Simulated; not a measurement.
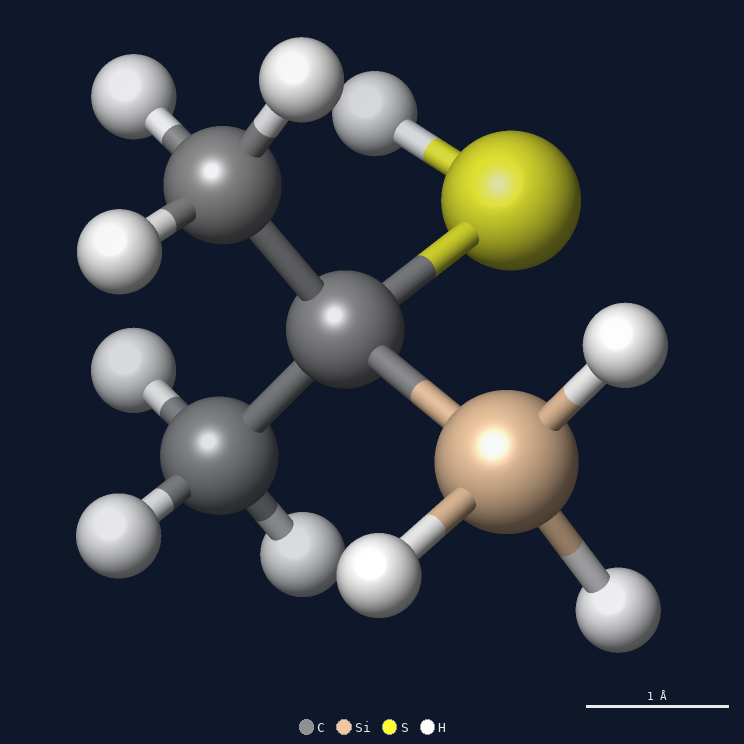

The structure as it stands in the input.

The calculation was set up as follows.

```yaml
crystal:
  periodic: [false, false, false]
  atoms:
    - {symbol: C, position_ang: [-1.395800, 0.207700, 0.333900]}
    - {symbol: C, position_ang: [0.017100, 0.165100, -0.139300]}
    - {symbol: C, position_ang: [0.920200, 0.431400, 1.042900]}
    - {symbol: Si, position_ang: [0.490300, -1.462600, -1.036100]}
    - {symbol: S, position_ang: [0.306600, 1.495300, -1.403700]}
    - {symbol: H, position_ang: [-1.667800, -0.510300, 1.060700]}
    - {symbol: H, position_ang: [-1.638000, 1.219300, 0.799300]}
    - {symbol: H, position_ang: [-2.110900, 0.134700, -0.514300]}
    - {symbol: H, position_ang: [2.015300, 0.442200, 0.809700]}
    - {symbol: H, position_ang: [0.742200, 1.396200, 1.555900]}
    - {symbol: H, position_ang: [0.818000, -0.341300, 1.848000]}
    - {symbol: H, position_ang: [0.227900, -2.591400, -0.066800]}
    - {symbol: H, position_ang: [1.785000, -1.485500, -1.496600]}
    - {symbol: H, position_ang: [-0.515700, -1.672200, -2.175600]}
    - {symbol: H, position_ang: [-0.016300, 2.520800, -0.588700]}
basis:
  gaussian: {orbitals: def2-SVP}
hamiltonian: {xc: pbe, dispersion: d4}
relax: {f_tol: 0.03, max_steps: 200}
```

Command:

```sh
dft run in.yaml --threads 2 --pin off --events-out ev --progress --plain --max-ram 22528MiB --backend cpu
```

Result (its end):

```
mean field -21965.20164511 eV, -807.2062719094 hartree, gradient 2.0e-5 eV, S^2 0.000000; 1 other end points of the search recorded, 0 dependent functions left out
the calculation of the forces begins
reference -21965.20168102 eV, -807.2062732291 hartree; 29, 29 occupied and 99, 99 virtual orbitals, 1455 factors
Total energy: -21965.59237946 eV, -807.2206311317 hartree
Atom 0 at    -1.448121     0.232066     0.319605 Å, force     0.000260     0.001433    -0.002767 eV/Å
Atom 1 at     0.021639     0.218059    -0.125403 Å, force    -0.000001    -0.004809     0.003819 eV/Å
Atom 2 at     0.971773     0.412676     1.065358 Å, force     0.001083     0.002275    -0.002548 eV/Å
Atom 3 at     0.416480    -1.450020    -1.002528 Å, force     0.000578    -0.000674    -0.003504 eV/Å
Atom 4 at     0.323873     1.509559    -1.418987 Å, force    -0.003081     0.019345     0.003961 eV/Å
Atom 5 at    -1.650775    -0.578516     1.052714 Å, force    -0.002143    -0.001614     0.001414 eV/Å
Atom 6 at    -1.693854     1.196602     0.815639 Å, force    -0.001235     0.002108     0.002334 eV/Å
Atom 7 at    -2.137990     0.110533    -0.538513 Å, force    -0.003115    -0.001072     0.000219 eV/Å
Atom 8 at     2.032775     0.419960     0.747050 Å, force     0.002337    -0.000494     0.001856 eV/Å
Atom 9 at     0.765392     1.380969     1.571871 Å, force    -0.000774     0.001718     0.002395 eV/Å
Atom 10 at     0.835460    -0.391919     1.820056 Å, force     0.001413    -0.001478     0.002791 eV/Å
Atom 11 at     0.199205    -2.557554    -0.005049 Å, force    -0.000289    -0.000845     0.000627 eV/Å
Atom 12 at     1.846968    -1.475381    -1.464186 Å, force     0.001547    -0.002262    -0.000247 eV/Å
Atom 13 at    -0.499477    -1.656744    -2.176549 Å, force    -0.000484    -0.001859    -0.001060 eV/Å
Atom 14 at    -0.005248     2.579109    -0.631780 Å, force     0.003905    -0.011774    -0.009289 eV/Å
Dipole moment:    -0.104830     0.023313     0.331404 e Å
```

Run time: the calculation behind this (15 atoms in its input) took 24 s of wall time on 2 threads of AMD EPYC 7R13. The host was shared, and the program was a development build.
